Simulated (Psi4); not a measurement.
# TPSS/6-31G(d) (spherical functions) run of CH3F3Si (methyltrifluorosilane)

Aim: the energy change on altering one bond length of CH3F3Si (methyltrifluorosilane) at TPSS/6-31G* (spherical functions), from 2 runs. 

Program for the calculation: Psi4 1.11.

1 further run of the same task is left out (set aside as unsound or not needed).

## (1) The system as given

CH3F3Si has 8 atoms, charge 0, and is taken as a singlet. As SMILES, `C[Si](F)(F)F`. The coordinates come from a PBE0-D4/def2-TZVP relaxation.

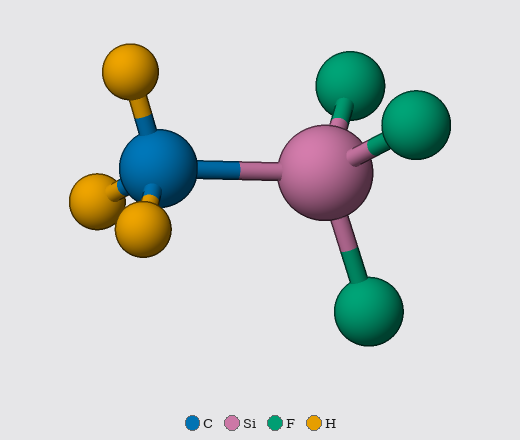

Viewed from a chosen angle; carbon blue, silicon pink, fluorine teal, hydrogen amber.

## (2) Energy and gradient at TPSS/6-31G(d) (spherical functions)

The input, calc.inp:

```
memory 1600 MB

molecule {
  C     -0.805300    -0.182700     0.524000
  Si     0.702800     0.141500    -0.456400
  F      1.973400    -0.547200     0.179200
  F      0.569400    -0.403000    -1.932400
  F      1.014000     1.686000    -0.557800
  H     -1.002200    -1.255200     0.579500
  H     -0.690300     0.199900     1.540100
  H     -1.669800     0.303700     0.067900
  symmetry c1
}

set basis 6-31G*
set puream true
set e_convergence 1e-09
set d_convergence 1e-08
set scf_type pk
set dft_radial_points 99
set dft_spherical_points 590

result = gradient("tpss")
```

Started as:

```sh
$ psi4 -i calc.inp -o calc.out -n 1
```

calc.out:

```text
[...]
  Running in c1 symmetry.
[...]
  Nuclear repulsion =  263.834403530790382
[...]
  Multiplicity = 1
[...]
  Nalpha       = 25
  Nbeta        = 25
[...]
    Number of basis functions: 80
[...]
   @RKS iter   1:  -628.86181318469062   -2.73089e-01   1.04191e-02 ADIIS/DIIS
[...]
   @RKS iter  11:  -629.15360840016206   -1.25056e-12   7.33105e-10 DIIS
[...]
    Orbital Energies [Eh]
    ---------------------
    Doubly Occupied:
       1A    -65.771388     2A    -24.426205     3A    -24.426175
       4A    -24.426157     5A    -10.001381     6A     -5.194591
       7A     -3.571330     8A     -3.571330     9A     -3.567158
      10A     -1.137345    11A     -1.110185    12A     -1.110160
      13A     -0.676201    14A     -0.511593    15A     -0.446532
      16A     -0.446522    17A     -0.420992    18A     -0.394356
      19A     -0.394338    20A     -0.389378    21A     -0.389369
      22A     -0.359501    23A     -0.359486    24A     -0.349393
      25A     -0.319469
[...]
  @RKS Final Energy:  -629.15360840016206
   => Energetics <=
    Nuclear Repulsion Energy =            263.8344035307903823
    One-Electron Energy =               -1398.0598325647943057
    Two-Electron Energy =                 564.2170022514674201
    DFT Exchange-Correlation Energy =     -59.1451816176256528
    Empirical Dispersion Energy =           0.0000000000000000
    VV10 Nonlocal Energy =                  0.0000000000000000
    Total Energy =                       -629.1536084001620566
[...]
 Multipole Moments:
 ------------------------------------------------------------------------------------
     Multipole            Electronic (a.u.)      Nuclear  (a.u.)        Total (a.u.)
 ------------------------------------------------------------------------------------
 L = 1.  Multiply by 2.5417464519 to convert [e a0] to [Debye]
 Dipole X            :          5.7871308           -6.4951306           -0.7079998
 Dipole Y            :          1.2441712           -1.3962588           -0.1520876
 Dipole Z            :         -3.7623723            4.2228542            0.4604819
 Magnitude           :                                                    0.8581596
[...]
  -Total Gradient:
     Atom            X                  Y                   Z
    ------   -----------------  -----------------  -----------------
       1        0.003238302692     0.000729206894    -0.002151884792
       2        0.008877706347     0.001952506181    -0.005724706671
       3       -0.016992396495     0.009616216915    -0.009125747335
       4        0.002381967972     0.007614646549     0.019963733395
       5       -0.003703788641    -0.021106472222     0.001044008345
       6        0.001674302330     0.003660106386    -0.000850174814
       7        0.000684678336    -0.001015188765    -0.003946507093
       8        0.003846353903    -0.001347739052     0.000796248911
[...]
```

It took 40 s on 1 thread of Intel Xeon Platinum 8488C (Sapphire Rapids), shared host; peak memory 1 GiB.

## (3) The distorted shape: the energy at TPSS/6-31G(d) (spherical functions)

The input, ch3f3si.py:

```python
import psi4

psi4.set_memory(1600000000)
psi4.set_num_threads(1)
psi4.set_output_file('ch3f3si.out', False)

m = psi4.geometry("""
0 1
C     -1.821778     0.368259     0.015521
Si    -0.313678     0.692459    -0.964879
F      1.973400    -0.547200     0.179200
F     -0.447078     0.147959    -2.440879
F     -0.002478     2.236959    -1.066279
H     -2.018678    -0.704241     0.071021
H     -1.706778     0.750859     1.031621
H     -2.686278     0.854659    -0.440579
symmetry c1
no_reorient
no_com
""")

options = {'puream': True, 'e_convergence': 1e-09, 'd_convergence': 1e-08, 'scf_type': 'pk', 'dft_radial_points': 99, 'dft_spherical_points': 590}
psi4.set_options(options)

energy_value, wavefunction = psi4.energy('tpss/6-31G*', molecule=m, return_wfn=True)
psi4.oeprop(wavefunction, 'WIBERG_LOWDIN_INDICES', 'DIPOLE', 'QUADRUPOLE', title='TPSS')
print(f'total energy {energy_value:.8f} hartree = {energy_value * 27.211386:.5f} eV')
```

Started as:

```sh
$ python ch3f3si.py
```

ch3f3si.out:

```text
[...]
  Running in c1 symmetry.
[...]
  Nuclear repulsion =  231.088403406330514
[...]
  Multiplicity = 1
[...]
  Nalpha       = 25
  Nbeta        = 25
[...]
    Number of basis functions: 80
[...]
   @RKS iter   1:  -628.55767037820215   -3.39369e-01   1.18600e-02 DIIS/ADIIS
[...]
   @RKS iter  17:  -628.96759393653235   -4.66116e-12   3.88403e-09 DIIS
[...]
    Orbital Energies [Eh]
    ---------------------
    Doubly Occupied:
       1A    -65.826975     2A    -24.472154     3A    -24.472118
       4A    -24.298783     5A    -10.044386     6A     -5.248150
       7A     -3.625276     8A     -3.624479     9A     -3.620733
      10A     -1.170890    11A     -1.152350    12A     -0.918440
      13A     -0.714944    14A     -0.541066    15A     -0.481203
      16A     -0.450606    17A     -0.449368    18A     -0.430126
      19A     -0.421904    20A     -0.409177    21A     -0.396700
      22A     -0.376660    23A     -0.247649    24A     -0.206455
      25A     -0.205972
[...]
  @RKS Final Energy:  -628.96759393653235
   => Energetics <=
    Nuclear Repulsion Energy =            231.0884034063305137
    One-Electron Energy =               -1332.2430807766668295
    Two-Electron Energy =                 531.1457961675220076
    DFT Exchange-Correlation Energy =     -58.9587127337181514
    Empirical Dispersion Energy =           0.0000000000000000
    VV10 Nonlocal Energy =                  0.0000000000000000
    Total Energy =                       -628.9675939365323529
[...]
 Multipole Moments:
 ------------------------------------------------------------------------------------
     Multipole            Electronic (a.u.)      Nuclear  (a.u.)        Total (a.u.)
 ------------------------------------------------------------------------------------
 L = 1.  Multiply by 2.5417464519 to convert [e a0] to [Debye]
 Dipole X            :         12.9614073          -15.1542769           -2.1928696
 Dipole Y            :        -54.9120492           55.4534821            0.5414329
 Dipole Z            :         80.5871212          -80.7002610           -0.1131397
 Magnitude           :                                                    2.2615542
 L = 2.  Multiply by 1.3450342976 to convert [e a0^2] to [Debye ang]
 Quadrupole XX       :       -284.8059396          258.3406086          -26.4653310
 Quadrupole XY       :         70.5269841          -69.9423130            0.5846712
[...]
```

The script printed:

```text
total energy -628.96759394 hartree = -17115.07998 eV
```

Wall time 45 s (1 thread of Intel Xeon Platinum 8488C (Sapphire Rapids), shared host); peak memory 0.94 GiB.

## (4) What came out

Level: TPSS/6-31G* (spherical functions).

| quantity | value |
| --- | --- |
| first shape: total energy | -629.15361 Eh |
| first shape: dipole moment | 2.18 D |
| first shape: HOMO energy | -8.69 eV |
| first shape: LUMO energy | 1.02 eV |
| first shape: HOMO–LUMO gap | 9.71 eV |
| first shape: largest force on an atom | 1.108 eV/Å |
| distorted shape: total energy | -628.96759 Eh |
| distorted shape: dipole moment | 5.75 D |
| distorted shape: HOMO energy | -5.60 eV |
| distorted shape: LUMO energy | -4.15 eV |
| distorted shape: HOMO–LUMO gap | 1.45 eV |
| energy change with the Si2–F3 bond stretched from 1.579 to 2.842 Å | 5.062 eV |

What this shows: One bond (distorted shape) is far stretched, which a spin-restricted single reference describes badly; a broken-symmetry solution may lie lower. With the Si2–F3 bond stretched from 1.579 to 2.842 Å the energy rises by 5.06 eV (488 kJ/mol). The first shape isn't relaxed at this level, so the change isn't measured from a minimum. A restricted reference can't describe the breaking bond well at this length. The largest force (first shape) is 1.11 eV/Å: the shape isn't a stationary point for this species at this level.
